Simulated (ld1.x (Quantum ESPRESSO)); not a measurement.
**Pseudopotential generation for tungsten: TM, LDA (PW92)**

Aim: build the potential from the settings below, then test how well it stands in for the atom: other configurations, scattering, ghost states and the plane-wave cutoff that it needs.

Method: ld1.x (Quantum ESPRESSO) 7.5, LDA (PW92), scalar-relativistic.

**1. Settings**

Typed settings, in words:

```json
{
 "element": "tungsten (W, Z = 74)",
 "type": "norm-conserving Troullier–Martins (Kleinman–Bylander form)",
 "frozen core": "[Xe] 4f14",
 "valence charge": "6",
 "reference configuration": "5d4 6s2 6p0",
 "partial waves": "6s (bound): rc 2.15 bohr; 6p (bound, empty): rc 2.55 bohr; 5d (bound): rc 2.55 bohr",
 "local potential": "all-electron potential smoothed inside 2.10 bohr (lloc = -1)",
 "core correction": "a·sin(br)/r model core, default radius (core density twice the valence density)"
}
```

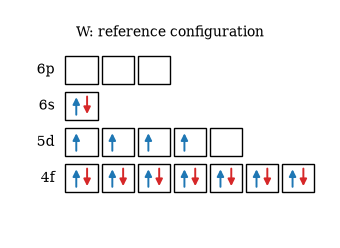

The outer shells as boxes. The arrows follow Hund's rule for the drawing; the calculation itself is spin-unpolarised.

An earlier all-electron run gives the scale for the radii.

All-electron outer shells of the reference configuration (LDA (PW92), scalar-relativistic, ld1.x):

```json
{"shell": "5p", "level (eV)": "-43.39", "outermost node (bohr)": "0.57", "outermost maximum (bohr)": "1.09"}
{"shell": "4f", "level (eV)": "-33.46", "outermost node (bohr)": "–", "outermost maximum (bohr)": "0.43"}
{"shell": "6s", "level (eV)": "-5.90", "outermost node (bohr)": "1.28", "outermost maximum (bohr)": "2.64"}
{"shell": "5d", "level (eV)": "-4.68", "outermost node (bohr)": "0.63", "outermost maximum (bohr)": "1.50"}
{"shell": "6p", "level (eV)": "-1.46", "outermost node (bohr)": "1.54", "outermost maximum (bohr)": "3.75"}
```

**2. Generation**

The input, W.in:

```
 &input
   title='W', zed=74., rel=1, dft='PW', iswitch=3,
   config='[Xe] 4f14 5d4 6s2 6p0',
   nld=3, rlderiv=2.75, eminld=-2.0, emaxld=5.0, deld=0.02
 /
 &inputp
   pseudotype=2, tm=.true., lloc=-1, rcloc=2.10,
   nlcc=.true.,
   file_pseudopw='W.UPF', file_wfcaegen='ae.wfc', file_wfcncgen='nc.wfc', file_beta='beta', file_chi='chi'
 /
3
6S  1  0   2.00   0.00  2.15  2.15  0.0
6P  2  1   0.00   0.00  2.55  2.55  0.0
5D  3  2   4.00   0.00  2.55  2.55  0.0
 &test
   configts(1)='5d4 6s2 6p0'
 /
```

Started as:

```sh
ld1.x < W.in > W.out
```

What the program wrote to W.out (without the banner and most projector matrices):

```text
     Program LD1 v.7.5
     --------------------------- All-electron run ----------------------------

     W
     scalar relativistic calculation

     atomic number is 74.00
     dft =PW   lsd =0 sic =0 latt =0  beta=0.20 tr2=1.0E-14
     Exchange-correlation= PW
                           (   1   4   0   0   0   0   0)
     mesh =1273 r(mesh) =  99.08072 a.u. xmin = -7.00 dx = 0.01250
     1 Ry =  13.60569312 eV, c = 137.03599908

     n l     nl                  e(Ry)          e(Ha)          e(eV)
     1 0     1S 1( 2.00)     -5103.7240     -2551.8620    -69439.7028
     2 0     2S 1( 2.00)      -880.9785      -440.4892    -11986.3226
     2 1     2P 1( 6.00)      -770.7235      -385.3618    -10486.2276
     3 0     3S 1( 2.00)      -202.8579      -101.4290     -2760.0225
     3 1     3P 1( 6.00)      -170.2140       -85.1070     -2315.8792
     4 0     4S 1( 2.00)       -41.7991       -20.8996      -568.7063
     4 1     4P 1( 6.00)       -31.0871       -15.5435      -422.9614
     3 2     3D 1(10.00)      -132.6099       -66.3050     -1804.2500
     5 0     5S 1( 2.00)        -5.8283        -2.9142       -79.2981
     5 1     5P 1( 6.00)        -3.1888        -1.5944       -43.3859
     4 2     4D 1(10.00)       -17.5113        -8.7557      -238.2538
     4 3     4F 1(14.00)        -2.4594        -1.2297       -33.4614
     5 2     5D 1( 4.00)        -0.3439        -0.1720        -4.6793
     6 0     6S 1( 2.00)        -0.4339        -0.2169        -5.9032
     6 1     6P 1( 0.00)        -0.1075        -0.0538        -1.4629

     final scf error:  9.5E-15 reached in  31 iterations

     Etot =  -32266.189607 Ry,  -16133.094803 Ha, -439003.874037 eV

     Ekin =   35550.584431 Ry,   17775.292216 Ha,  483690.342117 eV
     Encl =  -79801.972058 Ry,  -39900.986029 Ha,-1085761.142435 eV
     Eh   =   12611.759538 Ry,    6305.879769 Ha,  171591.730010 eV
     Exc  =    -626.561517 Ry,    -313.280759 Ha,   -8524.803730 eV

     normalization and overlap integrals

     s(1S/1S) =  1.000000  <r> =   0.0184  <r2> =    0.0005  r(max) =   0.0115
     s(2S/2S) =  1.000000  <r> =   0.0776  <r2> =    0.0071  r(max) =   0.0661
     s(2P/2P) =  1.000000  <r> =   0.0695  <r2> =    0.0059  r(max) =   0.0541
     s(3S/3S) =  1.000000  <r> =   0.2012  <r2> =    0.0463  r(max) =   0.1865
     s(3P/3P) =  1.000000  <r> =   0.2014  <r2> =    0.0470  r(max) =   0.1842
     s(4S/4S) =  1.000000  <r> =   0.4498  <r2> =    0.2284  r(max) =   0.4204
     s(4P/4P) =  1.000000  <r> =   0.4783  <r2> =    0.2603  r(max) =   0.4419
     s(3D/3D) =  1.000000  <r> =   0.1824  <r2> =    0.0390  r(max) =   0.1490
     s(5S/5S) =  1.000000  <r> =   1.0662  <r2> =    1.2782  r(max) =   0.9593
     s(5P/5P) =  1.000000  <r> =   1.2492  <r2> =    1.7719  r(max) =   1.0870
     s(4D/4D) =  1.000000  <r> =   0.5116  <r2> =    0.3034  r(max) =   0.4531
     s(4F/4F) =  1.000000  <r> =   0.6078  <r2> =    0.4644  r(max) =   0.4257
     s(5D/5D) =  1.000000  <r> =   2.0692  <r2> =    5.2456  r(max) =   1.5045
     s(6S/6S) =  1.000000  <r> =   3.1581  <r2> =   11.3922  r(max) =   2.6404
     s(6P/6P) =  1.000000  <r> =   4.7126  <r2> =   26.0015  r(max) =   3.7469

     ------------------------ End of All-electron run ------------------------

     --------------------- Generating NC pseudopotential ---------------------

      Generating local potential from pseudized AE potential:
      Matching radius rcloc =   2.1000

      Local pseudo, rcloc= 2.108 Estimated cut-off energy=     5.63 Ry

      Computing core charge for nlcc:

       r > 1.58 : true rho core
       r < 1.58 : rho core = a sin(br)/r    a=   6.13  b=   1.68

      Integrated core pseudo-charge :   7.67

      Wfc   6S  rcut= 2.162  Using Troullier-Martins method

      Wfc   6P  rcut= 2.575  Using Troullier-Martins method

      Wfc   5D  rcut= 2.575  Using Troullier-Martins method

     ------------------- End of pseudopotential generation -------------------

     [... the all-electron block is printed once more ...]


     Computing logarithmic derivative in   2.75855
     Computing logarithmic derivative in   2.75855
     Computing the partial wave expansion
     R is outside the sphere for l=    0 j= 0.00
     R is outside the sphere for l=    1 j= 0.00
     R is outside the sphere for l=    2 j= 0.00

     ---------------------- Testing the pseudopotential ----------------------

     W
     scalar relativistic calculation

     atomic number is 74.00   valence charge is  6.00
     dft =PW   lsd =0 sic =0 latt =0  beta=0.20 tr2=1.0E-14
     mesh =1273 r(mesh) =  99.08072 xmin = -7.00 dx = 0.01250

     n l     nl             e AE (Ry)        e PS (Ry)    De AE-PS (Ry)
     3 2     5D   1( 4.00)       -0.34392       -0.34392        0.00000
     1 0     6S   1( 2.00)       -0.43387       -0.43387       -0.00000
     2 1     6P   1( 0.00)       -0.10752       -0.10752       -0.00000

     eps = 8.9E-15  iter =  4

     Etot =  -32266.189607 Ry,  -16133.094803 Ha, -439003.874037 eV
     Etotps =   -23.696843 Ry,     -11.848421 Ha,    -322.411968 eV

     Ekin =      12.805498 Ry,       6.402749 Ha,     174.227678 eV
     Encl =     -35.727269 Ry,     -17.863635 Ha,    -486.094259 eV
     Ehrt =      13.462849 Ry,       6.731425 Ha,     183.171397 eV
     Ecxc =     -13.537252 Ry,      -6.768626 Ha,    -184.183695 eV
     (Ecc =      -8.552474 Ry,      -4.276237 Ha,    -116.362335 eV)
     Epseu=      -0.700669 Ry,      -0.350335 Ha,      -9.533090 eV

     ---------------------- End of pseudopotential test ----------------------
```

Run time: 2.1 s. Hardware: 1 thread of Neoverse-V1, shared host. This counts the later configuration tests of the new file too.

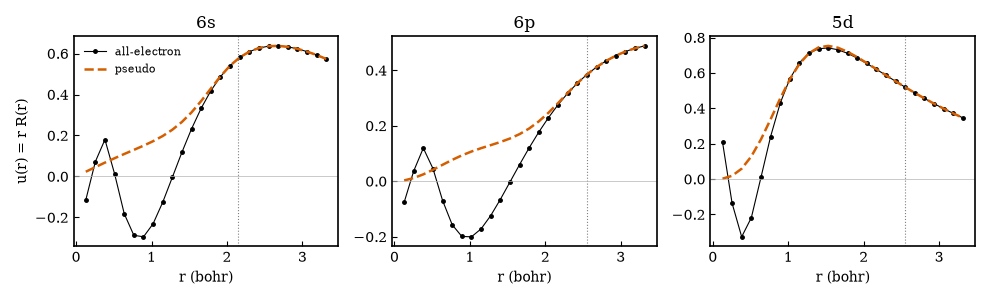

Bound waves of the atom and their pseudo partners (6s, 6p, 5d), with the matching radii dotted. The curves join 26 sampled radii, too few to resolve the innermost nodes.

[end of part 1 of 2]
